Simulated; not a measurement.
## The Y2NF2 MXene bilayer (AA) between two gates

Wanted: Fermi level and gate voltage of the Y2NF2 MXene bilayer (AA) as it is charged.

Calculated with an electronic-structure code; plane-wave DFT, PBE-D3(BJ), built-in PAW.

### Step 1. Starting point

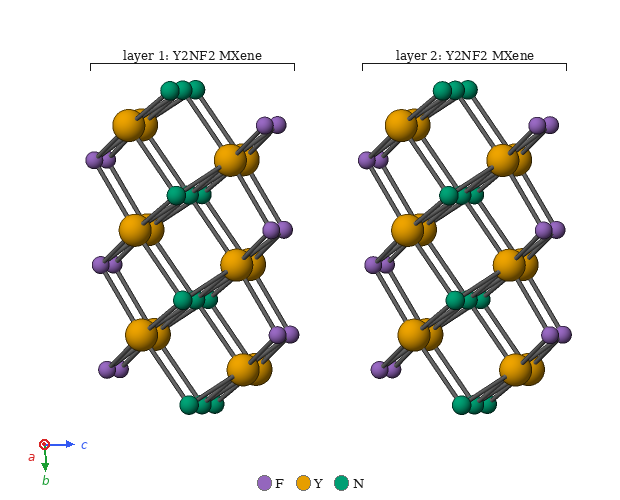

The cell as given, from the side, with the c axis across the page (fluorine purple, yttrium orange, nitrogen teal). 2×3×1 cells are drawn. Some periodic images of atoms are drawn too.

The cell holds 10 atoms: 4 F, 4 Y and 2 N. Cell: a = 3.406 Å, b = 3.406 Å, c = 56.391 Å, α = 90.0°, β = 90.0°, γ = 120.0°. Regions: layer 1: Y2NF2 MXene, 5 atoms (2 F, 2 Y and 1 N); layer 2: Y2NF2 MXene, 5 atoms (2 F, 2 Y and 1 N). Vacuum lies along c.

Coordinates:

```xyz
10
Lattice="3.4063 0.0000 0.0000 -1.7031 2.9499 0.0000 0.0000 0.0000 56.3906" Properties=species:S:1:pos:R:3
F     0.0000    1.9666   21.8500
Y     1.7031    0.9833   23.0036
N     0.0000    0.0000   24.3477
Y     0.0000    1.9666   25.6917
F     1.7031    0.9833   26.8453
F     0.0000    1.9666   29.5453
Y     1.7031    0.9833   30.6989
N     0.0000    0.0000   32.0430
Y     0.0000    1.9666   33.3870
F     1.7031    0.9833   34.5406
```

### Step 2. Relaxing the slab

The starting cell is a guess, so the in-plane lattice and the atoms are relaxed first, with the slab cut off from its images along the normal.

input.yaml

```yaml
crystal:
  lattice:
    - [3.40626, 0.0, 0.0]
    - [-1.70313, 2.9499076919, 0.0]
    - [0.0, 0.0, 56.3906014155]
  atoms:
    - { symbol: F, position: [0.3333333333, 0.6666666667, 0.3874759171] }
    - { symbol: "Y", position: [0.6666666667, 0.3333333333, 0.4079337749], spin: 1.0 }
    - { symbol: "N", position: [0.0, 0.0, 0.4317678788] }
    - { symbol: "Y", position: [0.3333333333, 0.6666666667, 0.4556019825], spin: 1.0 }
    - { symbol: F, position: [0.6666666667, 0.3333333333, 0.4760598404] }
    - { symbol: F, position: [0.3333333333, 0.6666666667, 0.5239401596] }
    - { symbol: "Y", position: [0.6666666667, 0.3333333333, 0.5443980175], spin: 1.0 }
    - { symbol: "N", position: [0.0, 0.0, 0.5682321212] }
    - { symbol: "Y", position: [0.3333333333, 0.6666666667, 0.5920662251], spin: 1.0 }
    - { symbol: F, position: [0.6666666667, 0.3333333333, 0.6125240829] }
  periodic: [true, true, false]
magnetization:
  spin_polarized: true
kpoints:
  mp_grid: { grid: [12, 12, 1] }
hamiltonian:
  xc: pbe
  dispersion: d3bj
scf:
  occupations: { method: fermi_dirac, width: 0.05 }
  convergence: { dr2_threshold: 1.0e-09 }
relax:
  f_tol: 0.004
  max_steps: 90
  cell: {}
output:
  write_potential: true
  write_density: true
  volumetric_format: npy
```

Launch:

```sh
$ dft run input.yaml --threads 4 --pin off --max-ram 12288MiB --backend cpu --events-out ev --progress --plain --runs-dir out
```

Numbers of over 12 decimals in the logs are rounded to 6 here.

Log:

```text
Warning: relax.cell: scf.convergence.dr2_threshold = 1e-9 eV is looser than the 1.94226277155e-10 eV advised for a relaxation that steers and ends on the stress (1e-10 eV for each atom of the cell: 10, times the square of relax.cell.stress_2d_tol = 0.05 N/m over 22.7 Å (the atoms' height at the walk's start and 5 Å past either face), 2.204e-2 GPa, over a crystal's default 0.05). What an SCF threshold leaves in a stress goes as its square root, and in the free energy as the threshold itself, and one threshold admits the most on a small cell: [figures from the program's tests cut] Set scf.convergence.dr2_threshold to 1.94226277155e-10 eV or tighter. [rest of the remark cut]
Engine: dft, aarch64-unknown-linux-gnu
Pseudopotentials: kind: paw
Pseudopotential: F, paw, valence charge 7, recommended cutoff 420 eV (normal), F.paw
Pseudopotential: Y, paw, valence charge 11, recommended cutoff 420 eV (normal), Y.paw
Pseudopotential: N, paw, valence charge 5, recommended cutoff 420 eV (normal), N.paw
Functional definition: PBE
  parameter kappa = 0.804
  parameter beta = 0.066725
  exchange = pbe_x(kappa = kappa, mu = beta*pi^2/3)
  correlation = pbe_c(beta = beta)
Crystal: 10 atoms, lattice volume = 566.621 Å³
Basis set: ecut = 420 eV, 11121 PW (Γ), exchange–correlation on 48×48×768 points (8 copies of the dense FFT grid, shifted against one another)
Bands: 53, of which v1, the nominal top of the filled ones, is band 41 counted from 1 (40 counted from 0)
Symmetry: 12 space group operations
Space group: P-3m1 (ITA 164), of the structure as read, at distance tolerance 8.3e-5 Å
Magnetic group: BNS 164.85 (UNI 1315), of the structure as read, at distance tolerance 8.3e-5 Å
k-points: 19 of 144
Non-local potential: F, projectors of the file, l = 0: 2, l = 1: 2, l = 2: 1
Non-local potential: Y, projectors of the file, l = 0: 3, l = 1: 2, l = 2: 2, l = 3: 1
Non-local potential: N, projectors of the file, l = 0: 2, l = 1: 2, l = 2: 1
PAW form: soft (Blöchl's): semilocal exchange-correlation on the pseudo side does not see the compensation charge
PAW one-centre angular grid: F, 110 points (default); XC on 64 Gauss nodes
PAW one-centre angular grid: Y, 590 points (default); XC on 64 Gauss nodes
PAW one-centre angular grid: N, 110 points (default); XC on 64 Gauss nodes
Initial density: superposition of atomic densities (neutral atoms: chi_scale 0, normalization atom)
Starting moments: Σ|m| = 4 μB on 4 of 10 sites
Initial wavefunctions: pseudopotential atomic-orbital guess
Functional: x = pbe(κ = 0.804, μ = 0.219515), c = pbe(β = 0.066725)
SCF iter   1: F=—  HF=-19423.718292 eV  |F-HF|=—  |Δ(HF+E_count)|=         —  Δρ=3.34e-2 (↑3.28e-2 ↓3.34e-2)  dr2=3.65e1  dr2_m=2.77e-1  M=0.933 μB ∫|m|=1.161 μB  β_m=0.30  ethr=3.10e-3  ⟨swp⟩=11.7  Hψ=13026  notcnv=0  defer=20
Mixer restart at iter 1: flushing history
preconditioner: auto → Resta (q_TF=auto, 1.977 Å⁻¹)  ε∞=1.6  [insulator: Δε(μ)=0.170 eV  Ē_g=16.488 eV  σ=0.050 eV  W_gap=0.69  n_scr=34 (ndim 8)  ℏωp=12.7 eV  f_vac=0.716  D(μ)=1.69/eV (n_scr^D=12)  ε∞_Penn≈1.6  vacuum switching on, ρ_ref=2.0e-2 e/Å³]
spin=Collinear: Resta preconditioning applied to the charge; magnetization (m = ρ↑ − ρ↓) channel mixes plain (no charge-response kernel on spin).
SCF iter   2: F=—  HF=-19414.587373 eV  |F-HF|=—  |Δ(HF+E_count)|=    9.13e0  Δρ=1.08e-2 (↑1.08e-2 ↓1.07e-2)  dr2=2.57e0  dr2_m=1.44e-1  M=0.807 μB ∫|m|=1.058 μB  β_m=0.33  ethr=3.10e-3  ⟨swp⟩=5.8  Hψ=5391  notcnv=0  defer=161
SCF iter   3: F=—  HF=-19414.361189 eV  |F-HF|=—  |Δ(HF+E_count)|=   2.26e-1  Δρ=7.23e-3 (↑7.13e-3 ↓7.23e-3)  dr2=6.50e-1  dr2_m=6.88e-2  M=0.624 μB ∫|m|=0.851 μB  β_m=0.51  ethr=3.10e-3  ⟨swp⟩=4.8  Hψ=4273  notcnv=0  defer=163
SCF iter   4: F=—  HF=-19414.618183 eV  |F-HF|=—  |Δ(HF+E_count)|=   2.57e-1  Δρ=2.78e-3 (↑2.78e-3 ↓2.66e-3)  dr2=1.12e-1  dr2_m=1.25e-2  M=0.275 μB ∫|m|=0.442 μB  β_m=0.48  ethr=7.93e-4  ⟨swp⟩=6.5  Hψ=4958  notcnv=0  defer=186
SCF iter   5: F=—  HF=-19414.668286 eV  |F-HF|=—  |Δ(HF+E_count)|=         —  Δρ=1.29e-3 (↑1.29e-3 ↓1.14e-3)  dr2=1.25e-2  dr2_m=5.65e-3  M=0.098 μB ∫|m|=0.220 μB  β_m=0.48  ethr=1.37e-4  ⟨swp⟩=4.4  Hψ=4641  notcnv=0  defer=175
SCF iter   6: F=—  HF=-19414.676734 eV  |F-HF|=—  |Δ(HF+E_count)|=   8.45e-3  Δρ=7.40e-4 (↑7.17e-4 ↓7.40e-4)  dr2=1.93e-2  dr2_m=2.07e-3  M=0.063 μB ∫|m|=0.144 μB  β_m=0.44  ethr=1.52e-5  ⟨swp⟩=4.2  Hψ=4497  notcnv=0  defer=170
SCF iter   7: F=—  HF=-19414.676645 eV  |F-HF|=—  |Δ(HF+E_count)|=   8.91e-5  Δρ=5.87e-4 (↑5.76e-4 ↓5.87e-4)  dr2=2.56e-3  dr2_m=1.51e-3  M=0.054 μB ∫|m|=0.125 μB  β_m=0.55  ethr=1.52e-5  ⟨swp⟩=3.5  Hψ=2994  notcnv=0  defer=168
SCF iter   8: F=—  HF=-19414.679502 eV  |F-HF|=—  |Δ(HF+E_count)|=   2.86e-3  Δρ=3.03e-4 (↑3.03e-4 ↓2.61e-4)  dr2=3.39e-4  dr2_m=3.79e-4  M=0.027 μB ∫|m|=0.061 μB  β_m=0.74  ethr=3.13e-6  ⟨swp⟩=2.9  Hψ=3883  notcnv=0  defer=167
SCF iter   9: F=—  HF=-19414.680373 eV  |F-HF|=—  |Δ(HF+E_count)|=   8.71e-4  Δρ=1.25e-4 (↑1.19e-4 ↓1.25e-4)  dr2=1.52e-4  dr2_m=3.17e-5  M=0.007 μB ∫|m|=0.016 μB  β_m=0.63  ethr=4.13e-7  ⟨swp⟩=3.2  Hψ=4443  notcnv=0  defer=167
SCF iter  10: F=—  HF=-19414.680396 eV  |F-HF|=—  |Δ(HF+E_count)|=   2.37e-5  Δρ=3.36e-5 (↑2.82e-5 ↓3.36e-5)  dr2=1.05e-5  dr2_m=1.84e-6  M=0.000 μB ∫|m|=0.002 μB  β_m=0.60  ethr=1.86e-7  ⟨swp⟩=2.8  Hψ=4028  notcnv=0  defer=167
SCF iter  11: F=—  HF=-19414.680397 eV  |F-HF|=—  |Δ(HF+E_count)|=   5.01e-7  Δρ=1.62e-5 (↑9.02e-6 ↓1.62e-5)  dr2=1.54e-6  dr2_m=4.86e-7  M=-0.000 μB ∫|m|=0.001 μB  β_m=0.65  ethr=1.28e-8  ⟨swp⟩=3.3  Hψ=4404  notcnv=0  defer=167
SCF iter  12: F=—  HF=-19414.680397 eV  |F-HF|=—  |Δ(HF+E_count)|=   4.57e-7  Δρ=6.72e-6 (↑6.72e-6 ↓4.01e-6)  dr2=5.34e-7  dr2_m=6.10e-8  M=-0.000 μB ∫|m|=0.000 μB  β_m=0.62  ethr=1.88e-9  ⟨swp⟩=3.1  Hψ=4005  notcnv=0  defer=167
SCF iter  13: F=—  HF=-19414.680397 eV  |F-HF|=—  |Δ(HF+E_count)|=   3.60e-8  Δρ=2.04e-6 (↑1.36e-6 ↓2.04e-6)  dr2=1.99e-8  dr2_m=1.02e-8  M=-0.000 μB ∫|m|=0.000 μB  β_m=0.66  ethr=6.51e-10  ⟨swp⟩=2.9  Hψ=3419  notcnv=0  defer=167
SCF iter  14: F=—  HF=-19414.680397 eV  |F-HF|=—  |Δ(HF+E_count)|=   1.17e-8  Δρ=7.74e-7 (↑7.74e-7 ↓3.21e-7)  dr2=2.32e-9  dr2_m=1.16e-9  M=-0.000 μB ∫|m|=0.000 μB  β_m=0.64  ethr=2.42e-11  ⟨swp⟩=3.5  Hψ=4725  notcnv=0  defer=167
SCF iter  15: F=—  HF=-19414.680397 eV  |F-HF|=—  |Δ(HF+E_count)|=  9.02e-10  Δρ=2.57e-7 (↑1.39e-7 ↓2.57e-7)  dr2=1.96e-10  dr2_m=1.35e-10  M=-0.000 μB ∫|m|=0.000 μB  β_m=0.69  ethr=2.83e-12  ⟨swp⟩=2.9  Hψ=4092  notcnv=0  defer=167
[...]
spin=Collinear: Resta preconditioning applied to the charge; magnetization (m = ρ↑ − ρ↓) channel mixes plain (no charge-response kernel on spin).
SCF iter   2: F=—  HF=-19415.029348 eV  |F-HF|=—  |Δ(HF+E_count)|=   4.08e-4  Δρ=2.46e-6 (↑2.45e-6 ↓2.46e-6)  dr2=7.79e-8  dr2_m=1.08e-11  M=-0.000 μB ∫|m|=0.000 μB  β_m=0.43  ethr=1.25e-10  ⟨swp⟩=4.2  Hψ=5691  notcnv=0
SCF iter   3: F=—  HF=-19415.029352 eV  |F-HF|=—  |Δ(HF+E_count)|=   4.11e-6  Δρ=1.46e-6 (↑1.46e-6 ↓1.45e-6)  dr2=5.04e-9  dr2_m=7.66e-12  M=-0.000 μB ∫|m|=0.000 μB  β_m=0.52  ethr=9.50e-11  ⟨swp⟩=2.4  Hψ=3295  notcnv=0
SCF iter   4: F=—  HF=-19415.029364 eV  |F-HF|=—  |Δ(HF+E_count)|=   1.21e-5  Δρ=3.39e-7 (↑3.39e-7 ↓3.37e-7)  dr2=3.02e-9  dr2_m=1.17e-12  M=-0.000 μB ∫|m|=0.000 μB  β_m=0.42  ethr=6.15e-12  ⟨swp⟩=3.3  Hψ=4549  notcnv=0  defer=2
iter 5 met the thresholds in force, and the SCF goes on: an eigenvalue changes by 7.50 meV, over its tolerance of 0.05 meV (output.eigenvalues, Limitations)
SCF iter   5: F=-19415.029365 eV  HF=-19415.029365 eV  |F-HF|=2.27e-7  |Δ(HF+E_count)|=   1.23e-6  Δρ=9.73e-8 (↑9.55e-8 ↓9.73e-8)  dr2=1.24e-10  dr2_m=6.32e-13  M=-0.000 μB ∫|m|=0.000 μB  β_m=0.60  ethr=1.22e-12  ⟨swp⟩=18.8  Hψ=16500  notcnv=0
iter 6 met the thresholds in force, and the SCF goes on: an eigenvalue changes by 0.62 meV, over its tolerance of 0.05 meV (output.eigenvalues, Limitations)
SCF iter   6: F=-19415.029365 eV  HF=-19415.029365 eV  |F-HF|=1.05e-8  |Δ(HF+E_count)|=   2.17e-7  Δρ=3.17e-8 (↑3.04e-8 ↓3.17e-8)  dr2=2.10e-11  dr2_m=1.57e-13  M=-0.000 μB ∫|m|=0.000 μB  β_m=1.00  ethr=1.00e-12  ⟨swp⟩=10.5  Hψ=12708  notcnv=0
Mixer restart at iter 6: flushing history
SCF iter   7: F=-19415.029365 eV  HF=-19415.029365 eV  |F-HF|=1.71e-10  |Δ(HF+E_count)|=   1.02e-8  Δρ=6.30e-8 (↑6.30e-8 ↓6.08e-8)  dr2=1.33e-10  dr2_m=2.98e-14  M=-0.000 μB ∫|m|=0.000 μB  ethr=1.00e-12  ⟨swp⟩=8.2  Hψ=12201  notcnv=0
the starting moments were not kept: the SCF closed with an absolute magnetisation of 6.3e-7 μB, where they sum to 4 μB in size (4 sites). That is at most 0.1 of that sum. Measured as dr2_m measures the in/out step, that magnetisation stands 2.3e-14 eV from none, at or under the dr2_threshold of 1.0e-9 eV: it is no larger than a step whose dr2_m would equal this threshold.
SCF 13 converged in 7 iterations: F = -19415.029365 eV  dr2 = 1.33e-10
relax step  13: F+E_penalty+E_count = -19415.02936523 eV  Δ(F+E_penalty+E_count) = -9.442e-4 eV  max|allowed force component| = 1.689e-3 eV/Å  Δτ_max = 0.0000 Å  P = +0.006 N/m  Ω = 585.355 Å³  fix = [c, alpha, beta]  reactions: c +0.000 N/m  stress off target by 5.52e-3 N/m on what of the cell is left free  SCF on the basis re-selected at this cell (its energy is not comparable with the rows above)  (7 SCF iters)
basis re-selected at this cell: Δ(F+E_penalty+E_count) = -9.442e-4 eV, ΔP = +0.009 N/m vs the last step (what re-selecting the basis moved, of the pressure what is left beyond the Pulay correction that the steps carried, after the strain that the cell walked since its last selection, with what the two solves' SCF thresholds leave and, on support functions, any second-order correction that the steps lacked; it is no m [...]
WARN: The output density's exchange-correlation potential varies sharply where the density is thin. Do not read a vacuum level from v_tot or v_xc, or from such a field of the output density. On a cell that repeats whose density bears no net charge and no dipole along the vacuum's axis use v_es (v_loc + v_h of the components); under efield.dipole_correction with no amplitude use v_es + v_field, which holds any externa [...]
SCF converged after 7 iterations
an eigenvalue changed by more than its tolerance at an iteration that met the thresholds in force, so the SCF went on 2 times, its first undamped step at iteration 6: the last check found none over its tolerance
Magnetization: -0.0000 μB (41.0000 up, 41.0000 down)
Absolute magnetization: 0.0000 μB (∫|ρ↑−ρ↓|, with the PAW one-centre terms)
Spin contamination: 0.0000 ħ² per cell (⟨S²⟩ above its minimum at these occupations)
Per-site moments (μB) at R_I (Å): [(-5.318944357118227e-9, 0.971823), (-2.9278971593477027e-8, 0.971823), (7.387838570072013e-8, 0.989011), (-2.9542512180871166e-8, 0.965076), (-4.086728754430076e-9, 0.965076), (-4.086728745765006e-9, 0.965076), (-2.954251218128394e-8, 0.965076), (7.38783856924936e-8, 0.989011), (-2.9278971615002834e-8, 0.971823), (-5.318944363109547e-9, 0.971823)]
Free energy (F): -19415.029365 eV
Harris-Foulkes:  -19415.029365 eV  (|F-HF|=1.71e-10)
Internal energy: -19415.011288 eV  (E = F + TS)
E sigma→0 (E₀):  -19415.020326 eV
Entropy (-TS):   -0.018078 eV (-1.808 meV/atom)
Fermi energy:    -3.145978 eV
--- Per-component energies (eV) ---
  E_band       = -1651.036212
  E_kinetic    = 2321.296920
  E_local      = -567947.286770  (includes V_loc(G=0)·N_el)
  E_nonlocal   = 583.149795
  E_hartree    = 282638.496288
  E_xc         = -1142.136635
  E_vxc        = -1370.784713  (∫ρ·V_xc dr)
  E_paw        = -12357.376668  (= ΣΔE_a)
  E_vpaw       = -514.413368  (= ΣTr[D̂ρ^β])
  E_aug_tail   = 0.008524  (compensation charges beyond the density's cutoff)
  E_ewald      = 276490.767096
  E_disp       = -1.929838  (pairwise vdW)
  E_smearing   = -0.018078  (= −TS)
  E_closure    = -0.000000  (closes the sum)
  Σ components = -19415.029365   (vs F -19415.029365, Δ=0.00e0)
--- Forces (eV/Å), atoms counted from 1 ---
  atom   1  F     -0.00000000     0.00000000    -0.00155170
  atom   2  Y      0.00000000    -0.00000000     0.00133773
  atom   3  N      0.00000000     0.00000000    -0.00029186
  atom   4  Y      0.00000000     0.00000000    -0.00147642
  atom   5  F     -0.00000000    -0.00000000     0.00168899
  atom   6  F     -0.00000000     0.00000000    -0.00168899
  atom   7  Y     -0.00000000    -0.00000000     0.00147642
  atom   8  N     -0.00000000    -0.00000000     0.00029186
  atom   9  Y      0.00000000     0.00000000    -0.00133773
  atom  10  F      0.00000000    -0.00000000     0.00155170
  max |Σ_I F_I| component: 9.54e-18 eV/Å
--- 2D stress c σ (N/m, compression-positive) ---
        0.005522      -0.000000       0.000000
       -0.000000       0.005522      -0.000000
        0.000000      -0.000000       0.000000
  P = ½ c Tr σ = 0.0055 N/m
--- Band table (eV; the first three rows and the last of 38) ---
  k-point 0 ↑: bands = [... 37 lower, -6.7539, -6.7451, -6.7451, -2.0944, -1.8130, -1.8049, -1.8049, -1.7692, ... 8 higher]
  k-point 1 ↑: bands = [... 37 lower, -6.8634, -6.7703, -6.7580, -2.1321, -2.0904, -1.8954, -1.7637, -1.6710, ... 8 higher]
  k-point 2 ↑: bands = [... 37 lower, -7.1119, -6.8013, -6.7873, -2.7161, -2.6527, -1.7157, -1.6054, -1.2843, ... 8 higher]
  k-point 18 ↓: bands = [... 37 lower, -7.4645, -7.0500, -7.0455, -1.9276, -1.8353, -1.4984, -1.4984, -1.3368, ... 8 higher]
  the weakly bound empty levels are not read free of the cell's end (no_gap_told)
--- Relaxed structure (11 steps of the walk, 11 accepted, 2 SCFs on fresh bases) ---
  F+E_penalty+E_count = -19415.02936523 eV   max|allowed force component| = 1.689e-3 eV/Å   (the final SCF, on the basis selected at the relaxed cell)
  cell:  # Å, volume = 585.3553 Å³
    - [3.462112, 0.0, 0]
    - [-1.731056, 2.998277, 0]
    - [0, 0, 56.3906014155]
  atoms:
    - { symbol: F, position: [0.333333, 0.666667, 0.393693] }
    - { symbol: Y, position: [0.666667, 0.333333, 0.415807] }
    - { symbol: N, position: [0, 0, 0.439321] }
    - { symbol: Y, position: [0.333333, 0.666667, 0.462801] }
    - { symbol: F, position: [0.666667, 0.333333, 0.484362] }
    - { symbol: F, position: [0.333333, 0.666667, 0.515638] }
    - { symbol: Y, position: [0.666667, 0.333333, 0.537199] }
    - { symbol: N, position: [0, 0, 0.560679] }
    - { symbol: Y, position: [0.333333, 0.666667, 0.584193] }
    - { symbol: F, position: [0.666667, 0.333333, 0.606307] }
```

Run time: 5.8 min. Hardware: 4 threads of Arm Neoverse V2, shared host; peak memory 1.8 GiB; 23 min of CPU time.

Relaxation path:

```csv
step,energy less that of the first step (eV),largest force component (eV/Å),volume (Å³)
1,0.0000,1.1044,566.62
2,-0.2413,0.6805,576.49
3,-0.2899,0.3474,578.38
4,-0.3148,0.1592,589.12
5,-0.3312,0.0633,585.81
6,-0.3337,0.0194,583.99
7,-0.3338,0.0117,584.07
8,-0.3339,0.0075,584.05
9,-0.3339,0.0002,584.06
10*,-0.3487,0.0006,584.06
11,-0.3479,0.0326,585.47
12,-0.3480,0.0016,585.36
13*,-0.3490,0.0017,585.36
```

Relaxation steps marked * repeat the geometry before them on a plane-wave basis chosen anew for their cell, so energy and pressure can jump there.

The run keeps the 12 symmetry operations that it works with, so distortions that break them were not tested.

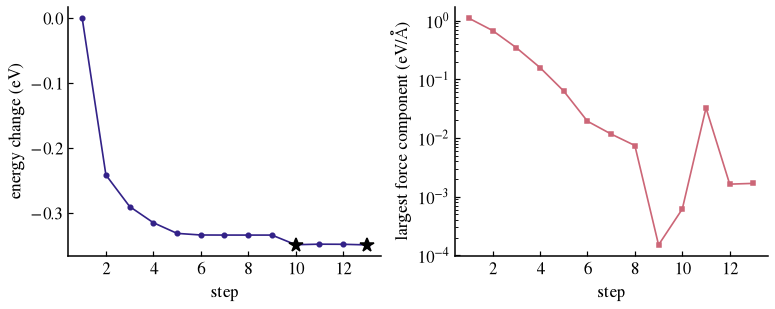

Energy and largest force along the relaxation. Stars mark steps on a basis chosen anew.

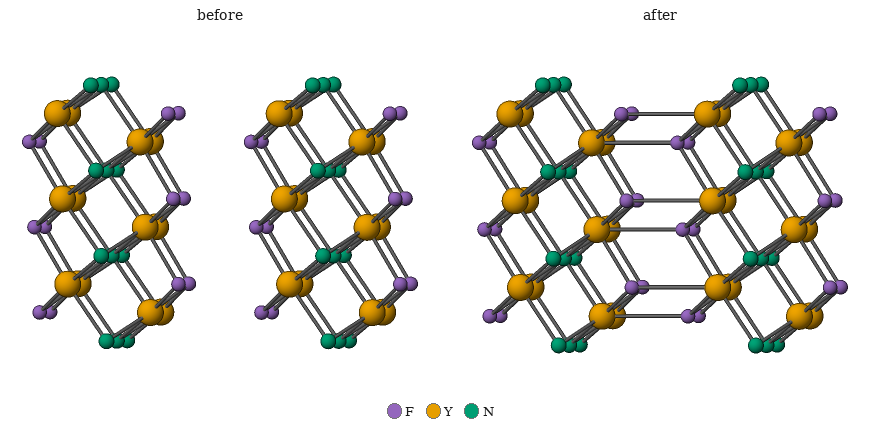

The structure before and after the relaxation, drawn at the same scale.

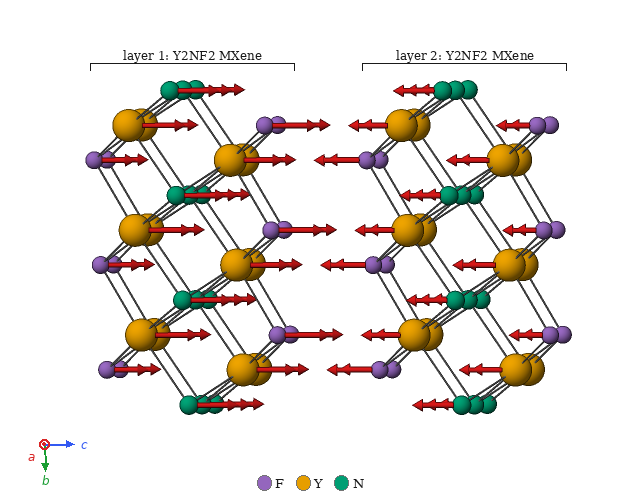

Displacements in the relaxation, exaggerated, measured against the changing cell; the longest in the cell stands for 0.47 Å. 2×3×1 cells are drawn. Some periodic images of atoms are drawn too.

```csv
cell as run,before,after,change
a (Å),3.406,3.462,+1.6 %
b (Å),3.406,3.462,+1.6 %
```

The atoms that moved most (Å, along periodic axes as changes of fractional coordinates times the final cell, across vacuum about the mean position):

```csv
atom,dx,dy,dz,length
F5,0.000,0.000,0.468,0.468
F6,0.000,0.000,-0.468,0.468
Y9,0.000,0.000,-0.444,0.444
Y2,0.000,0.000,0.444,0.444
N8,0.000,0.000,-0.426,0.426
N3,0.000,0.000,0.426,0.426
Y4,0.000,0.000,0.406,0.406
Y7,0.000,0.000,-0.406,0.406
```

Final coordinates:

```cif
data_structure
_symmetry_space_group_name_H-M 'P 1'
_symmetry_Int_Tables_number 1
_cell_length_a 3.4621
_cell_length_b 3.4621
_cell_length_c 56.3906
_cell_angle_alpha 90.000
_cell_angle_beta 90.000
_cell_angle_gamma 120.000
_cell_volume 585.36
loop_
_atom_site_label
_atom_site_type_symbol
_atom_site_fract_x
_atom_site_fract_y
_atom_site_fract_z
_atom_site_occupancy
F1 F 0.33333 0.66667 0.39369 1
Y2 Y 0.66667 0.33333 0.41581 1
N3 N 0.00000 0.00000 0.43932 1
Y4 Y 0.33333 0.66667 0.46280 1
F5 F 0.66667 0.33333 0.48436 1
F6 F 0.33333 0.66667 0.51564 1
Y7 Y 0.66667 0.33333 0.53720 1
N8 N 0.00000 0.00000 0.56068 1
Y9 Y 0.33333 0.66667 0.58419 1
F10 F 0.66667 0.33333 0.60631 1
```

This step gave:

```yaml
energy_at_zero_smearing: -19415.0203 eV
```

The lattice constant a goes from 3.406 to 3.462 Å.

(Part 1 of 3 ends here.)

[Logs are printed without paths, hosts, clocks, repeated set-up lines and the standing remarks that a program may print on its own settings, such as how far it seeks lower states.]

[Hosts, paths, dates, database ids (printed as entryN), source tags and the programs' standing remarks are cut or masked in the printed files.]

[Maps of the electrostatic potential energy from the program leave out the sawtooth potential of an applied field or a dipole correction, so their vacuum need not be flat; planar profiles and work functions include it.]
